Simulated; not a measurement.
# SiH₂ClF₃: molecular dynamics (part 1 of 3)

The run: molecular dynamics of SiH₂ClF₃. Method and program: RKS PBE0-D4/def2-mTZVP.

It belongs to a series of runs on one base structure; here: dynamics from the highest image of the converged band. Figures and captions count atoms from 1; the log counts them from 0 in places.

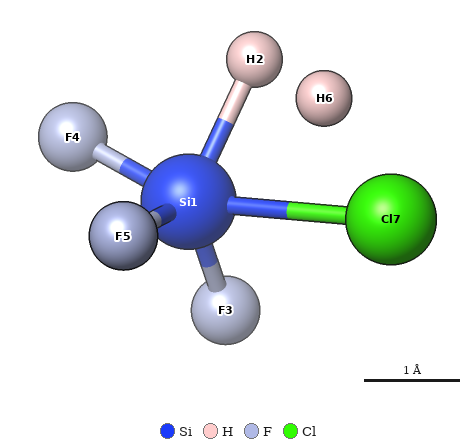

Figure 1. The starting structure (ball-and-stick view, seen at a tilt; atoms are numbered from 1 in the order of the input).

**Input**
```yaml
crystal:
  periodic: [false, false, false]
  atoms:
    - { symbol: Si, position_ang: [-0.359637, -0.22199, -0.18835] }
    - { symbol: H, position_ang: [-0.033359, 1.061884, 0.811637] }
    - { symbol: F, position_ang: [-0.251172, -0.018005, -1.746204] }
    - { symbol: F, position_ang: [-1.876178, 0.210998, 0.065197] }
    - { symbol: F, position_ang: [-0.36148, -1.674589, 0.420062] }
    - { symbol: H, position_ang: [0.876592, 0.802753, 0.659413] }
    - { symbol: Cl, position_ang: [2.005236, -0.161054, -0.021755] }
basis:
  gaussian: { orbitals: def2-mTZVP }
hamiltonian:
  xc: pbe0
  dispersion: d4
md:
  timestep: 0.5
  n_steps: 200
  ensemble: nve
  temperature: 300.0
  initial_velocities: maxwell_boltzmann
  seed: 10324
```

Command:
```bash
dft run input.yaml --threads 2 --pin off --max-ram 3072MiB --backend cpu --events-out ev --progress --plain --runs-dir out
```

**What the program printed**
```
Engine: dft, x86_64-unknown-linux-gnu
Functional definition: PBE0
  parameter a = 0.25
  parameter kappa = 0.804
  parameter beta = 0.06672455060314922
  exchange = (1 - a)*pbe_x(kappa = kappa, mu = beta*pi^2/3) + a*exact_x
  correlation = pbe_c(beta = beta)
985 factors; integrals over basis functions are off by at most 7.7e-4 eV
mean field evaluation 1: about -28571.5712 eV, gradient 5.3e1 eV
mean field evaluation 2: about -28566.9283 eV, gradient 8.0e1 eV
mean field evaluation 4: about -28575.3323 eV, gradient 1.4e0 eV
mean field evaluation 8: about -28575.3621 eV, gradient 1.9e-2 eV
mean field -28575.36210040 eV, -1050.1251881137 hartree, gradient 1.1e-5 eV, S^2 0.000000; 0 other end points of the search recorded, 0 dependent functions left out
the calculation of the forces begins
reference -28575.36212476 eV, -1050.1251890090 hartree; 30, 30 occupied and 77, 77 virtual orbitals, 985 factors
md step     0: t =     0.00 fs  T =   300.0 K  F+E_penalty+E_count = -28575.48532184 eV  E_kin = 0.193890 eV  conserved = -28575.29143185 eV  (25 SCF iters)
these checks for a lower state are left out or cut short: starts, cluster_reference, orbital_swaps, neighbouring_geometries, increment
985 factors; integrals over basis functions are off by at most 7.8e-4 eV
mean field evaluation 16: about -28575.3327 eV, gradient 7.7e-1 eV
mean field -28575.36070841 eV, -1050.1251369590 hartree, gradient 2.0e-5 eV, S^2 0.000000; 0 other end points of the search recorded, 0 dependent functions left out
the calculation of the forces begins
reference -28575.36073278 eV, -1050.1251378544 hartree; 30, 30 occupied and 77, 77 virtual orbitals, 985 factors
md step     1: t =     0.50 fs  T =   297.9 K  F+E_penalty+E_count = -28575.48392215 eV  E_kin = 0.192513 eV  conserved = -28575.29140900 eV  (31 SCF iters)
[... from here on the SCF iterations and repeated set-up lines of each step are left out, up to the last step ...]
md step     2: t =     1.00 fs  T =   291.7 K  F+E_penalty+E_count = -28575.47993176 eV  E_kin = 0.188556 eV  conserved = -28575.29137536 eV  (31 SCF iters)
md step     3: t =     1.50 fs  T =   282.4 K  F+E_penalty+E_count = -28575.47382173 eV  E_kin = 0.182488 eV  conserved = -28575.29133376 eV  (30 SCF iters)
md step     4: t =     2.00 fs  T =   270.6 K  F+E_penalty+E_count = -28575.46619833 eV  E_kin = 0.174912 eV  conserved = -28575.29128673 eV  (30 SCF iters)
md step     5: t =     2.50 fs  T =   257.7 K  F+E_penalty+E_count = -28575.45776108 eV  E_kin = 0.166524 eV  conserved = -28575.29123713 eV  (30 SCF iters)
md step     6: t =     3.00 fs  T =   244.6 K  F+E_penalty+E_count = -28575.44925549 eV  E_kin = 0.158067 eV  conserved = -28575.29118829 eV  (26 SCF iters)
md step     7: t =     3.50 fs  T =   232.5 K  F+E_penalty+E_count = -28575.44142181 eV  E_kin = 0.150278 eV  conserved = -28575.29114355 eV  (26 SCF iters)
md step     8: t =     4.00 fs  T =   222.6 K  F+E_penalty+E_count = -28575.43494445 eV  E_kin = 0.143839 eV  conserved = -28575.29110525 eV  (25 SCF iters)
md step     9: t =     4.50 fs  T =   215.6 K  F+E_penalty+E_count = -28575.43041103 eV  E_kin = 0.139336 eV  conserved = -28575.29107508 eV  (26 SCF iters)
md step    10: t =     5.00 fs  T =   212.3 K  F+E_penalty+E_count = -28575.42828661 eV  E_kin = 0.137233 eV  conserved = -28575.29105313 eV  (26 SCF iters)
md step    11: t =     5.50 fs  T =   213.3 K  F+E_penalty+E_count = -28575.42891109 eV  E_kin = 0.137873 eV  conserved = -28575.29103787 eV  (26 SCF iters)
md step    12: t =     6.00 fs  T =   218.9 K  F+E_penalty+E_count = -28575.43252014 eV  E_kin = 0.141493 eV  conserved = -28575.29102740 eV  (26 SCF iters)
md step    13: t =     6.50 fs  T =   229.4 K  F+E_penalty+E_count = -28575.43927957 eV  E_kin = 0.148260 eV  conserved = -28575.29101913 eV  (26 SCF iters)
md step    14: t =     7.00 fs  T =   245.0 K  F+E_penalty+E_count = -28575.44932354 eV  E_kin = 0.158312 eV  conserved = -28575.29101151 eV  (26 SCF iters)
md step    15: t =     7.50 fs  T =   265.8 K  F+E_penalty+E_count = -28575.46277875 eV  E_kin = 0.171774 eV  conserved = -28575.29100490 eV  (25 SCF iters)
md step    16: t =     8.00 fs  T =   292.1 K  F+E_penalty+E_count = -28575.47976326 eV  E_kin = 0.188762 eV  conserved = -28575.29100169 eV  (25 SCF iters)
md step    17: t =     8.50 fs  T =   323.9 K  F+E_penalty+E_count = -28575.50035627 eV  E_kin = 0.209351 eV  conserved = -28575.29100531 eV  (25 SCF iters)
md step    18: t =     9.00 fs  T =   361.3 K  F+E_penalty+E_count = -28575.52454731 eV  E_kin = 0.233528 eV  conserved = -28575.29101973 eV  (29 SCF iters)
md step    19: t =     9.50 fs  T =   404.0 K  F+E_penalty+E_count = -28575.55217977 eV  E_kin = 0.261132 eV  conserved = -28575.29104730 eV  (30 SCF iters)
md step    20: t =    10.00 fs  T =   451.5 K  F+E_penalty+E_count = -28575.58291529 eV  E_kin = 0.291828 eV  conserved = -28575.29108745 eV  (29 SCF iters)
md step    21: t =    10.50 fs  T =   503.0 K  F+E_penalty+E_count = -28575.61624343 eV  E_kin = 0.325109 eV  conserved = -28575.29113487 eV  (30 SCF iters)
md step    22: t =    11.00 fs  T =   557.6 K  F+E_penalty+E_count = -28575.65155642 eV  E_kin = 0.360378 eV  conserved = -28575.29117823 eV  (30 SCF iters, 3 dispersion substeps)
md step    23: t =    11.50 fs  T =   614.4 K  F+E_penalty+E_count = -28575.68828348 eV  E_kin = 0.397073 eV  conserved = -28575.29121082 eV  (30 SCF iters, 3 dispersion substeps)
md step    24: t =    12.00 fs  T =   672.8 K  F+E_penalty+E_count = -28575.72603884 eV  E_kin = 0.434813 eV  conserved = -28575.29122613 eV  (30 SCF iters, 3 dispersion substeps)
md step    25: t =    12.50 fs  T =   732.6 K  F+E_penalty+E_count = -28575.76470119 eV  E_kin = 0.473474 eV  conserved = -28575.29122712 eV  (30 SCF iters, 3 dispersion substeps)
md step    26: t =    13.00 fs  T =   793.9 K  F+E_penalty+E_count = -28575.80434600 eV  E_kin = 0.513119 eV  conserved = -28575.29122723 eV  (30 SCF iters, 3 dispersion substeps)
md step    27: t =    13.50 fs  T =   856.9 K  F+E_penalty+E_count = -28575.84502763 eV  E_kin = 0.553785 eV  conserved = -28575.29124278 eV  (30 SCF iters, 3 dispersion substeps)
md step    28: t =    14.00 fs  T =   921.0 K  F+E_penalty+E_count = -28575.88653093 eV  E_kin = 0.595250 eV  conserved = -28575.29128070 eV  (25 SCF iters, 3 dispersion substeps)
md step    29: t =    14.50 fs  T =   985.5 K  F+E_penalty+E_count = -28575.92827394 eV  E_kin = 0.636943 eV  conserved = -28575.29133140 eV  (25 SCF iters, 3 dispersion substeps)
md step    30: t =    15.00 fs  T =  1049.2 K  F+E_penalty+E_count = -28575.96946073 eV  E_kin = 0.678086 eV  conserved = -28575.29137429 eV  (30 SCF iters, 3 dispersion substeps)
md step    31: t =    15.50 fs  T =  1111.0 K  F+E_penalty+E_count = -28576.00940153 eV  E_kin = 0.718010 eV  conserved = -28575.29139117 eV  (30 SCF iters, 3 dispersion substeps)
md step    32: t =    16.00 fs  T =  1170.4 K  F+E_penalty+E_count = -28576.04779609 eV  E_kin = 0.756419 eV  conserved = -28575.29137746 eV  (30 SCF iters, 3 dispersion substeps)
md step    33: t =    16.50 fs  T =  1227.7 K  F+E_penalty+E_count = -28576.08481064 eV  E_kin = 0.793467 eV  conserved = -28575.29134353 eV  (30 SCF iters, 3 dispersion substeps)
md step    34: t =    17.00 fs  T =  1283.6 K  F+E_penalty+E_count = -28576.12092300 eV  E_kin = 0.829615 eV  conserved = -28575.29130782 eV  (30 SCF iters, 3 dispersion substeps)
md step    35: t =    17.50 fs  T =  1338.9 K  F+E_penalty+E_count = -28576.15663912 eV  E_kin = 0.865352 eV  conserved = -28575.29128744 eV  (30 SCF iters, 3 dispersion substeps)
md step    36: t =    18.00 fs  T =  1394.0 K  F+E_penalty+E_count = -28576.19222938 eV  E_kin = 0.900939 eV  conserved = -28575.29129038 eV  (30 SCF iters, 3 dispersion substeps)
md step    37: t =    18.50 fs  T =  1448.7 K  F+E_penalty+E_count = -28576.22760612 eV  E_kin = 0.936295 eV  conserved = -28575.29131161 eV  (30 SCF iters, 3 dispersion substeps)
md step    38: t =    19.00 fs  T =  1502.5 K  F+E_penalty+E_count = -28576.26240086 eV  E_kin = 0.971066 eV  conserved = -28575.29133503 eV  (28 SCF iters, 3 dispersion substeps)
md step    39: t =    19.50 fs  T =  1554.8 K  F+E_penalty+E_count = -28576.29621596 eV  E_kin = 1.004876 eV  conserved = -28575.29134033 eV  (30 SCF iters, 3 dispersion substeps)
md step    40: t =    20.00 fs  T =  1605.5 K  F+E_penalty+E_count = -28576.32893604 eV  E_kin = 1.037621 eV  conserved = -28575.29131507 eV  (30 SCF iters, 3 dispersion substeps)
md step    41: t =    20.50 fs  T =  1655.0 K  F+E_penalty+E_count = -28576.36091233 eV  E_kin = 1.069646 eV  conserved = -28575.29126590 eV  (30 SCF iters, 3 dispersion substeps)
md step    42: t =    21.00 fs  T =  1704.5 K  F+E_penalty+E_count = -28576.39285878 eV  E_kin = 1.101641 eV  conserved = -28575.29121731 eV  (30 SCF iters, 3 dispersion substeps)
md step    43: t =    21.50 fs  T =  1755.0 K  F+E_penalty+E_count = -28576.42547455 eV  E_kin = 1.134277 eV  conserved = -28575.29119736 eV  (30 SCF iters, 3 dispersion substeps)
md step    44: t =    22.00 fs  T =  1806.9 K  F+E_penalty+E_count = -28576.45902777 eV  E_kin = 1.167812 eV  conserved = -28575.29121560 eV  (29 SCF iters, 3 dispersion substeps)
md step    45: t =    22.50 fs  T =  1859.8 K  F+E_penalty+E_count = -28576.49321705 eV  E_kin = 1.201962 eV  conserved = -28575.29125495 eV  (30 SCF iters, 3 dispersion substeps)
md step    46: t =    23.00 fs  T =  1912.6 K  F+E_penalty+E_count = -28576.52742665 eV  E_kin = 1.236141 eV  conserved = -28575.29128543 eV  (31 SCF iters, 3 dispersion substeps)
md step    47: t =    23.50 fs  T =  1964.9 K  F+E_penalty+E_count = -28576.56117844 eV  E_kin = 1.269892 eV  conserved = -28575.29128642 eV  (30 SCF iters, 3 dispersion substeps)
md step    48: t =    24.00 fs  T =  2016.4 K  F+E_penalty+E_count = -28576.59445042 eV  E_kin = 1.303192 eV  conserved = -28575.29125852 eV  (30 SCF iters, 3 dispersion substeps)
md step    49: t =    24.50 fs  T =  2067.8 K  F+E_penalty+E_count = -28576.62767035 eV  E_kin = 1.336450 eV  conserved = -28575.29122045 eV  (30 SCF iters, 3 dispersion substeps)
md step    50: t =    25.00 fs  T =  2120.1 K  F+E_penalty+E_count = -28576.66143015 eV  E_kin = 1.370234 eV  conserved = -28575.29119588 eV  (25 SCF iters, 3 dispersion substeps)
md step    51: t =    25.50 fs  T =  2173.8 K  F+E_penalty+E_count = -28576.69611765 eV  E_kin = 1.404917 eV  conserved = -28575.29120071 eV  (25 SCF iters, 3 dispersion substeps)
md step    52: t =    26.00 fs  T =  2228.7 K  F+E_penalty+E_count = -28576.73166700 eV  E_kin = 1.440431 eV  conserved = -28575.29123554 eV  (25 SCF iters, 3 dispersion substeps)
md step    53: t =    26.50 fs  T =  2284.2 K  F+E_penalty+E_count = -28576.76754865 eV  E_kin = 1.476264 eV  conserved = -28575.29128507 eV  (30 SCF iters, 3 dispersion substeps)
md step    54: t =    27.00 fs  T =  2339.0 K  F+E_penalty+E_count = -28576.80300891 eV  E_kin = 1.511684 eV  conserved = -28575.29132477 eV  (30 SCF iters, 3 dispersion substeps)
md step    55: t =    27.50 fs  T =  2392.3 K  F+E_penalty+E_count = -28576.83745055 eV  E_kin = 1.546117 eV  conserved = -28575.29133366 eV  (30 SCF iters, 3 dispersion substeps)
md step    56: t =    28.00 fs  T =  2443.8 K  F+E_penalty+E_count = -28576.87074673 eV  E_kin = 1.579437 eV  conserved = -28575.29130984 eV  (29 SCF iters, 3 dispersion substeps)
md step    57: t =    28.50 fs  T =  2494.2 K  F+E_penalty+E_count = -28576.90326585 eV  E_kin = 1.611991 eV  conserved = -28575.29127516 eV  (29 SCF iters, 3 dispersion substeps)
md step    58: t =    29.00 fs  T =  2544.1 K  F+E_penalty+E_count = -28576.93554023 eV  E_kin = 1.644278 eV  conserved = -28575.29126219 eV  (26 SCF iters, 3 dispersion substeps)
md step    59: t =    29.50 fs  T =  2594.0 K  F+E_penalty+E_count = -28576.96777916 eV  E_kin = 1.676490 eV  conserved = -28575.29128934 eV  (24 SCF iters, 3 dispersion substeps)
md step    60: t =    30.00 fs  T =  2643.1 K  F+E_penalty+E_count = -28576.99959561 eV  E_kin = 1.708250 eV  conserved = -28575.29134561 eV  (30 SCF iters, 3 dispersion substeps)
md step    61: t =    30.50 fs  T =  2690.4 K  F+E_penalty+E_count = -28577.03017378 eV  E_kin = 1.738775 eV  conserved = -28575.29139889 eV  (29 SCF iters, 3 dispersion substeps)
md step    62: t =    31.00 fs  T =  2734.5 K  F+E_penalty+E_count = -28577.05874757 eV  E_kin = 1.767326 eV  conserved = -28575.29142133 eV  (29 SCF iters, 3 dispersion substeps)
md step    63: t =    31.50 fs  T =  2775.2 K  F+E_penalty+E_count = -28577.08502077 eV  E_kin = 1.793613 eV  conserved = -28575.29140749 eV  (29 SCF iters, 3 dispersion substeps)
md step    64: t =    32.00 fs  T =  2812.7 K  F+E_penalty+E_count = -28577.10925217 eV  E_kin = 1.817878 eV  conserved = -28575.29137441 eV  (29 SCF iters, 3 dispersion substeps)
md step    65: t =    32.50 fs  T =  2848.0 K  F+E_penalty+E_count = -28577.13199823 eV  E_kin = 1.840651 eV  conserved = -28575.29134759 eV  (29 SCF iters, 3 dispersion substeps)
md step    66: t =    33.00 fs  T =  2881.6 K  F+E_penalty+E_count = -28577.15371604 eV  E_kin = 1.862370 eV  conserved = -28575.29134637 eV  (29 SCF iters, 3 dispersion substeps)
md step    67: t =    33.50 fs  T =  2913.6 K  F+E_penalty+E_count = -28577.17445859 eV  E_kin = 1.883084 eV  conserved = -28575.29137465 eV  (29 SCF iters, 3 dispersion substeps)
md step    68: t =    34.00 fs  T =  2943.5 K  F+E_penalty+E_count = -28577.19381107 eV  E_kin = 1.902392 eV  conserved = -28575.29141948 eV  (29 SCF iters, 3 dispersion substeps)
md step    69: t =    34.50 fs  T =  2970.2 K  F+E_penalty+E_count = -28577.21109508 eV  E_kin = 1.919639 eV  conserved = -28575.29145631 eV  (29 SCF iters, 3 dispersion substeps)
md step    70: t =    35.00 fs  T =  2992.9 K  F+E_penalty+E_count = -28577.22575130 eV  E_kin = 1.934290 eV  conserved = -28575.29146157 eV  (29 SCF iters, 3 dispersion substeps)
md step    71: t =    35.50 fs  T =  3011.4 K  F+E_penalty+E_count = -28577.23770132 eV  E_kin = 1.946273 eV  conserved = -28575.29142847 eV  (29 SCF iters, 3 dispersion substeps)
md step    72: t =    36.00 fs  T =  3026.6 K  F+E_penalty+E_count = -28577.24744657 eV  E_kin = 1.956071 eV  conserved = -28575.29137568 eV  (29 SCF iters, 3 dispersion substeps)
md step    73: t =    36.50 fs  T =  3039.5 K  F+E_penalty+E_count = -28577.25578875 eV  E_kin = 1.964452 eV  conserved = -28575.29133638 eV  (30 SCF iters, 3 dispersion substeps)
md step    74: t =    37.00 fs  T =  3051.2 K  F+E_penalty+E_count = -28577.26333652 eV  E_kin = 1.972003 eV  conserved = -28575.29133344 eV  (30 SCF iters, 3 dispersion substeps)
md step    75: t =    37.50 fs  T =  3061.7 K  F+E_penalty+E_count = -28577.27016353 eV  E_kin = 1.978802 eV  conserved = -28575.29136160 eV  (30 SCF iters, 3 dispersion substeps)
md step    76: t =    38.00 fs  T =  3070.5 K  F+E_penalty+E_count = -28577.27588727 eV  E_kin = 1.984495 eV  conserved = -28575.29139193 eV  (26 SCF iters, 3 dispersion substeps)
md step    77: t =    38.50 fs  T =  3077.1 K  F+E_penalty+E_count = -28577.28010319 eV  E_kin = 1.988709 eV  conserved = -28575.29139422 eV  (30 SCF iters, 3 dispersion substeps)
md step    78: t =    39.00 fs  T =  3081.3 K  F+E_penalty+E_count = -28577.28283480 eV  E_kin = 1.991476 eV  conserved = -28575.29135862 eV  (30 SCF iters, 3 dispersion substeps)
md step    79: t =    39.50 fs  T =  3084.3 K  F+E_penalty+E_count = -28577.28468156 eV  E_kin = 1.993383 eV  conserved = -28575.29129905 eV  (30 SCF iters, 3 dispersion substeps)
md step    80: t =    40.00 fs  T =  3087.4 K  F+E_penalty+E_count = -28577.28660444 eV  E_kin = 1.995363 eV  conserved = -28575.29124157 eV  (30 SCF iters, 3 dispersion substeps)
md step    81: t =    40.50 fs  T =  3091.9 K  F+E_penalty+E_count = -28577.28952184 eV  E_kin = 1.998313 eV  conserved = -28575.29120856 eV  (29 SCF iters, 3 dispersion substeps)
md step    82: t =    41.00 fs  T =  3098.8 K  F+E_penalty+E_count = -28577.29395784 eV  E_kin = 2.002750 eV  conserved = -28575.29120831 eV  (29 SCF iters, 3 dispersion substeps)
md step    83: t =    41.50 fs  T =  3108.0 K  F+E_penalty+E_count = -28577.29991433 eV  E_kin = 2.008683 eV  conserved = -28575.29123114 eV  (29 SCF iters, 3 dispersion substeps)
md step    84: t =    42.00 fs  T =  3118.9 K  F+E_penalty+E_count = -28577.30702269 eV  E_kin = 2.015768 eV  conserved = -28575.29125430 eV  (29 SCF iters, 3 dispersion substeps)
md step    85: t =    42.50 fs  T =  3131.1 K  F+E_penalty+E_count = -28577.31489887 eV  E_kin = 2.023645 eV  conserved = -28575.29125418 eV  (28 SCF iters, 3 dispersion substeps)
md step    86: t =    43.00 fs  T =  3144.5 K  F+E_penalty+E_count = -28577.32351120 eV  E_kin = 2.032290 eV  conserved = -28575.29122127 eV  (28 SCF iters, 3 dispersion substeps)
md step    87: t =    43.50 fs  T =  3159.8 K  F+E_penalty+E_count = -28577.33332567 eV  E_kin = 2.042155 eV  conserved = -28575.29117031 eV  (28 SCF iters, 3 dispersion substeps)
md step    88: t =    44.00 fs  T =  3178.0 K  F+E_penalty+E_count = -28577.34508480 eV  E_kin = 2.053951 eV  conserved = -28575.29113345 eV  (28 SCF iters, 3 dispersion substeps)
md step    89: t =    44.50 fs  T =  3200.0 K  F+E_penalty+E_count = -28577.35932782 eV  E_kin = 2.068190 eV  conserved = -28575.29113758 eV  (28 SCF iters, 3 dispersion substeps)
md step    90: t =    45.00 fs  T =  3225.8 K  F+E_penalty+E_count = -28577.37599344 eV  E_kin = 2.084811 eV  conserved = -28575.29118228 eV  (28 SCF iters, 3 dispersion substeps)
md step    91: t =    45.50 fs  T =  3254.2 K  F+E_penalty+E_count = -28577.39442458 eV  E_kin = 2.103184 eV  conserved = -28575.29124026 eV  (29 SCF iters, 3 dispersion substeps)
md step    92: t =    46.00 fs  T =  3284.1 K  F+E_penalty+E_count = -28577.41377227 eV  E_kin = 2.122493 eV  conserved = -28575.29127922 eV  (29 SCF iters, 3 dispersion substeps)
md step    93: t =    46.50 fs  T =  3314.6 K  F+E_penalty+E_count = -28577.43347957 eV  E_kin = 2.142195 eV  conserved = -28575.29128443 eV  (29 SCF iters, 3 dispersion substeps)
md step    94: t =    47.00 fs  T =  3345.6 K  F+E_penalty+E_count = -28577.45350319 eV  E_kin = 2.162238 eV  conserved = -28575.29126560 eV  (25 SCF iters, 3 dispersion substeps)
md step    95: t =    47.50 fs  T =  3377.6 K  F+E_penalty+E_count = -28577.47416657 eV  E_kin = 2.182920 eV  conserved = -28575.29124646 eV  (29 SCF iters, 3 dispersion substeps)
md step    96: t =    48.00 fs  T =  3411.0 K  F+E_penalty+E_count = -28577.49579088 eV  E_kin = 2.204541 eV  conserved = -28575.29124954 eV  (29 SCF iters, 3 dispersion substeps)
md step    97: t =    48.50 fs  T =  3445.9 K  F+E_penalty+E_count = -28577.51834060 eV  E_kin = 2.227056 eV  conserved = -28575.29128440 eV  (28 SCF iters, 3 dispersion substeps)
md step    98: t =    49.00 fs  T =  3481.2 K  F+E_penalty+E_count = -28577.54127185 eV  E_kin = 2.249929 eV  conserved = -28575.29134323 eV  (28 SCF iters, 3 dispersion substeps)
md step    99: t =    49.50 fs  T =  3515.8 K  F+E_penalty+E_count = -28577.56365666 eV  E_kin = 2.272253 eV  conserved = -28575.29140394 eV  (28 SCF iters, 3 dispersion substeps)
md step   100: t =    50.00 fs  T =  3548.0 K  F+E_penalty+E_count = -28577.58453134 eV  E_kin = 2.293091 eV  conserved = -28575.29144046 eV  (28 SCF iters, 3 dispersion substeps)
md step   101: t =    50.50 fs  T =  3577.1 K  F+E_penalty+E_count = -28577.60329895 eV  E_kin = 2.311860 eV  conserved = -28575.29143876 eV  (28 SCF iters, 3 dispersion substeps)
md step   102: t =    51.00 fs  T =  3602.9 K  F+E_penalty+E_count = -28577.61994506 eV  E_kin = 2.328537 eV  conserved = -28575.29140840 eV  (28 SCF iters, 3 dispersion substeps)
md step   103: t =    51.50 fs  T =  3626.0 K  F+E_penalty+E_count = -28577.63489362 eV  E_kin = 2.343514 eV  conserved = -28575.29137948 eV  (28 SCF iters, 3 dispersion substeps)
md step   104: t =    52.00 fs  T =  3647.2 K  F+E_penalty+E_count = -28577.64855813 eV  E_kin = 2.357177 eV  conserved = -28575.29138163 eV  (28 SCF iters, 3 dispersion substeps)
```

Cost: the PBE0-D4/def2-mTZVP dynamics run behind this (7 atoms in its input) took 6.9 min on 2 threads of Intel Xeon Platinum 8488C (Sapphire Rapids), with a peak memory of 0.24 GiB. The host was shared with other jobs. The program was a development build.
